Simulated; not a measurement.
# LuH3: a trial structure relaxed, part 2 of 2

Aim: relax a trial structure of LuH3 and see where it ends.

DFT PBE, scalar-relativistic, plane waves, PAW.

**4. Final relaxation**

The end of the coarse run is made exact in the group found at a tolerance of 0.06 Å and reduced to its primitive cell.

input.yaml

```yaml
crystal:
  lattice:
    - [4.1156657709, 0.0, 0.0]
    - [0.0, 4.1156657709, 0.0]
    - [0.0, 0.0, 4.1156657709]
  atoms:
    - { symbol: Lu, position: [0.0, 0.0, 0.0] }
    - { symbol: H, position: [0.5, 0.0, 0.0] }
    - { symbol: H, position: [0.0, 0.5, 0.0] }
    - { symbol: H, position: [0.0, 0.0, 0.5] }
basis:
  ecutwfc: 420
kpoints:
  mp_grid: { grid: [6, 6, 6] }
hamiltonian:
  xc: pbe
scf:
  occupations: { method: gaussian, width: 0.02 }
output:
  forces: true
  stress: true
  eigenvalues: true
  write_density: true
  write_potential: true
  elf: true
  volumetric_format: npy
relax:
  adjacent_minimum: "off"
  f_tol: 0.01
  max_steps: 80
  cell: { stress_tol: 0.05 }
```

Started as:

```sh
$ dft run input.yaml --threads 1 --pin off --max-ram 2048MiB --backend cpu --events-out ev --progress --plain --runs-dir out
```

Log, shortened:

```text
Warning: RAYON_NUM_THREADS=1 ignored (pool sized by the plan → 1); use --threads N
[...]
Pseudopotentials: kind: paw
Pseudopotential: Lu, paw, valence charge 25, recommended cutoff 420 eV (normal), Lu.paw
Pseudopotential: H, paw, valence charge 1, recommended cutoff 420 eV (normal), H.paw
Functional definition: PBE
[...]
Crystal: 4 atoms, lattice volume = 69.714 Å³
Basis set: ecut = 420 eV, 1357 PW (Γ), exchange–correlation on 60×60×60 points (8 copies of the dense FFT grid, shifted against one another)
Bands: 18, of which v1, the nominal top of the filled ones, is band 14 counted from 1 (13 counted from 0)
Symmetry: 48 space group operations
Space group: Pm-3m (ITA 221), of the structure as read, at distance tolerance 4.1e-5 Å
k-points: 20 of 216
[...]
SCF iter   1: F=—  HF=-14780.871886 eV  |F-HF|=—  |Δ(HF+E_count)|=         —  Δρ=3.42e-3  dr2=9.53e-3  ethr=1.77e-3  ⟨swp⟩=5.7  Hψ=2024  notcnv=0
[...]
  P = ⅓ Tr σ = 0.0017 GPa (0.017 kbar)
--- Band table (eV; the first three rows and the last of 20) ---
  k-point 0: bands = ["-52.4036", "-23.0402", "-23.0402", "-23.0402", "-2.0447", "-1.1050", "-1.0978", "-1.0978", "-1.0978", "-1.0836", "-1.0836", "-1.0836", "0.3902", "0.3902", "8.1764", "8.1764", "8.1764", "10.4999"]
[...]
--- Relaxed structure (3 steps of the walk, 3 accepted, 1 SCFs on fresh bases) ---
  F+E_penalty+E_count = -14780.87126217 eV   max|allowed force component| = 9.116e-32 eV/Å   (the final SCF, on the basis selected at the relaxed cell)
  cell:  # Å, volume = 70.0667 Å³
    - [4.122594818958647, 0.0, 3.209883240645393e-35]
    - [3.2098832406453924e-35, 4.122594818958647, 0.0]
    - [-3.209883240645393e-35, 0.0, 4.122594818958647]
  atoms:
    - { symbol: Lu, position: [-1.6680375988178392e-47, -2.83143840746176e-49, -8.589562385939039e-49] }
    - { symbol: H, position: [0.5, 1.1542224456105584e-48, 1.3831557374727112e-49] }
    - { symbol: H, position: [-2.4936894745160185e-48, 0.5, -6.372901125051546e-49] }
    - { symbol: H, position: [4.2677370508397134e-48, 7.80420622827304e-48, 0.5] }
```

It took 7.4 s on 1 thread of Arm Neoverse V2, shared host; peak memory 0.33 GiB.

The steps of the relaxation:

```
step  E - E(step 1) (eV/cell)  largest force component (eV/Å)  pressure (GPa)  volume (Å³)
   1                   0.0000                          0.0000            0.20        69.71
   2                   0.0004                          0.0000           -0.15        70.34
   3                   0.0000                          0.0000            0.00        70.07
   4                  -0.0002                          0.0000            0.00        70.07
```

Step 1 is the start. Step 4 repeats the geometry before it on a plane-wave basis chosen anew for that cell, so its energy need not be comparable with the rows above.

|  | before | after | change |
| --- | --- | --- | --- |
| a (Å) | 4.116 | 4.123 | +0.2 % |
| b (Å) | 4.116 | 4.123 | +0.2 % |
| c (Å) | 4.116 | 4.123 | +0.2 % |
| volume (Å³/atom) | 17.43 | 17.52 | +0.5 % |
| shortest distance (Å) | 2.058 | 2.061 | +0.2 % |
| space group (0.01 Å) | Pm-3m | Pm-3m | same |

Forces and stress were held to the start's 48 operations: a distortion of lower symmetry was not tested.

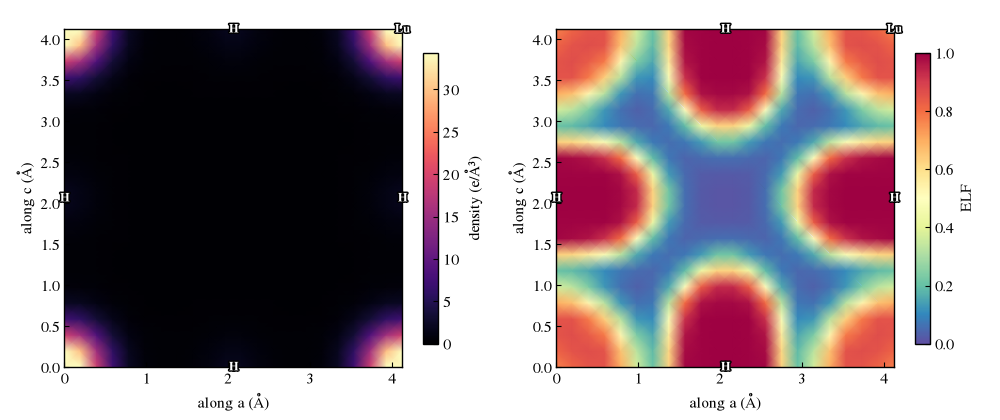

Density (left) and ELF (right) in a lattice plane of the grid's cell (edges 4.12 and 4.12 Å, at 0.000 of the third edge), which holds Lu and H. Only atoms in the plane are labelled; the density scale stops at 34.33 e/Å³. Both are smooth fields of the valence electrons: close to the nuclei they are not physical.

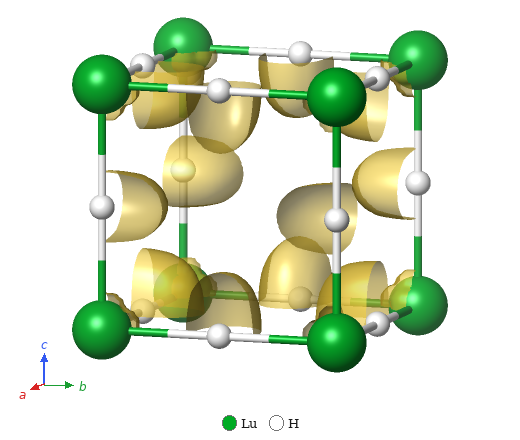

Surface of ELF = 0.85, drawn in one cell.

Maxima of ELF outside the ion cores: 1.00 at H.

**5. The same system, input altered**

input.yaml

```yaml
crystal:
  lattice:
    - [4.122594819, 0.0, 0.0]
    - [0.0, 4.122594819, 0.0]
    - [0.0, 0.0, 4.122594819]
  atoms:
    - { symbol: Lu, position: [0.0, 0.0, 0.0] }
    - { symbol: H, position: [0.5, 0.0, 0.0] }
    - { symbol: H, position: [0.0, 0.5, 0.0] }
    - { symbol: H, position: [0.0, 0.0, 0.5] }
basis:
  ecutwfc: 420
kpoints:
  mp_grid: { grid: [6, 6, 6] }
hamiltonian:
  xc: pbe
scf:
  occupations: { method: gaussian, width: 0.02 }
  max_iter: 50
output:
  forces: true
  eigenvalues: true
  stress: true
magnetization:
  spin_polarized: true
  initial_magnetization: 7
```

Started as:

```sh
$ dft run input.yaml --threads 1 --pin off --max-ram 2048MiB --backend cpu --events-out ev --progress --plain --runs-dir out
```

Log, shortened:

```text
Warning: where an SCF of this run starts from atoms to list the orders of its open shells, Lu (site 0, from 0) starts with 0.04 μB on its 4f shell and 1.04 μB on its 5d shell, in the place of the 1.75 μB that the deck gives it: its open shells can hold no more by Hund's first rule. To [...]
Warning: RAYON_NUM_THREADS=1 ignored (pool sized by the plan → 1); use --threads N
[...]
Pseudopotentials: kind: paw
Pseudopotential: Lu, paw, valence charge 25, recommended cutoff 420 eV (normal), Lu.paw
Pseudopotential: H, paw, valence charge 1, recommended cutoff 420 eV (normal), H.paw
Functional definition: PBE
[...]
Crystal: 4 atoms, lattice volume = 70.067 Å³
Basis set: ecut = 420 eV, 1357 PW (Γ), exchange–correlation on 60×60×60 points (8 copies of the dense FFT grid, shifted against one another)
Bands: 22, of which v1, the nominal top of the filled ones, is band 14 counted from 1 (13 counted from 0)
Symmetry: 48 space group operations
Space group: Pm-3m (ITA 221), of the structure as read, at distance tolerance 4.1e-5 Å
Magnetic group: BNS 221.92 (UNI 1594), of the structure as read, at distance tolerance 4.1e-5 Å
k-points: 20 of 216
[...]
WARN: the starting moments were not kept: the SCF closed with an absolute magnetisation of 4.2e-7 μB, where they sum to 7 μB in size (4 sites). That is at most 0.1 of that sum. Measured as dr2_m measures the in/out step, that magnetisation stands 3.0e-14 eV from none, at or under the [...]
SCF converged after 12 iterations
Magnetization: 0.0000 μB (14.0000 up, 14.0000 down)
Absolute magnetization: 0.0000 μB (∫|ρ↑−ρ↓|, with the PAW one-centre terms)
Spin contamination: 0.0000 ħ² per cell (⟨S²⟩ above its minimum at these occupations)
Per-site moments (μB) at R_I (Å): [(-5.2246638564962765e-8, 0.85028518141875), (4.9837838763184865e-8, 0.85028518141875), (4.9837838665140676e-8, 0.85028518141875), (4.983783870287903e-8, 0.85028518141875)]
Free energy (F): -14780.871262 eV
[...]
E sigma→0 (E₀):  -14780.871262 eV
Fermi energy:    3.470238 eV
[...]
--- Forces (eV/Å), atoms counted from 1 ---
  atom   1  Lu    -0.00000000     0.00000000     0.00000000
  atom   2  H     -0.00000000    -0.00000000     0.00000000
  atom   3  H      0.00000000    -0.00000000     0.00000000
  atom   4  H      0.00000000    -0.00000000    -0.00000000
[...]
--- Stress (GPa, compression-positive) ---
        0.001684       0.000000       0.000000
        0.000000       0.001684      -0.000000
        0.000000      -0.000000       0.001684
  P = ⅓ Tr σ = 0.0017 GPa (0.017 kbar)
--- Band table (eV; the first three rows and the last of 40) ---
[... band rows left out ...]
[...]
```

Wall time 4.8 s (1 thread of Arm Neoverse V2, shared host); peak memory 0.33 GiB.

**6. Can this result be trusted?**

The run converged and reported no error, with warnings (given moment on shells, seeded moment not kept). Its log warns: «where an SCF of this run starts from atoms to list the orders of its open shells, Lu (site 0, from 0) starts with 0.04 μB on its 4f shell and 1.04 μB on its 5d shell ...»

The suspect setting: magnetization.spin_polarized is true; magnetization.initial_magnetization is 7. The risk: unrealistic starting moment. The run ends with a total moment of 0.00 μB. No harm here: the energy lies within 1 meV an atom of the sound run's.

To undo it: delete magnetization.spin_polarized and magnetization.initial_magnetization (the default then holds).

```csv
run,ending,energy change,pressure (GPa),gap (eV),force (eV/Å),cycles,time
step 4,converged,0,0.0,2.69,0.00,-,7.4 s
altered,converged,0.0 meV/atom,0.0,2.69,0.00,12,4.8 s
```

With the changed spin polarisation the energy stays within 0.5 meV/atom: no moment survives, so both runs end on the same non-magnetic state.

**7. What came out**

What follows sums up all 2 parts. Changes of volume or cell count from the first structure of part 1.

```
                                                              quantity                                                                      value
                                symmetry at the end (tolerance 0.02 Å)                                                space group Pm-3m (No. 221)
                                                     conventional cell  a = 4.123 Å, b = 4.123 Å, c = 4.123 Å, α = 90.00°, β = 90.00°, γ = 90.00°
                                                                volume                                                              17.52 Å³/atom
energy over the elements (uncorrected; H, N, O, F and Cl as molecules)                                                              -0.21 eV/atom
                                                       gap on the mesh                                                                    2.69 eV
```

**Reading.** The space group Pm-3m (No. 221) is kept, and the volume per atom grows by 204.7 % from the first guess. A negative formation energy is needed for stability but isn't enough; other structures and compounds were not set against it here. No finished test with a distortion of lower symmetry is shown, so the end may be a saddle point. Spin-orbit coupling is left out, which matters for the bands of Lu.
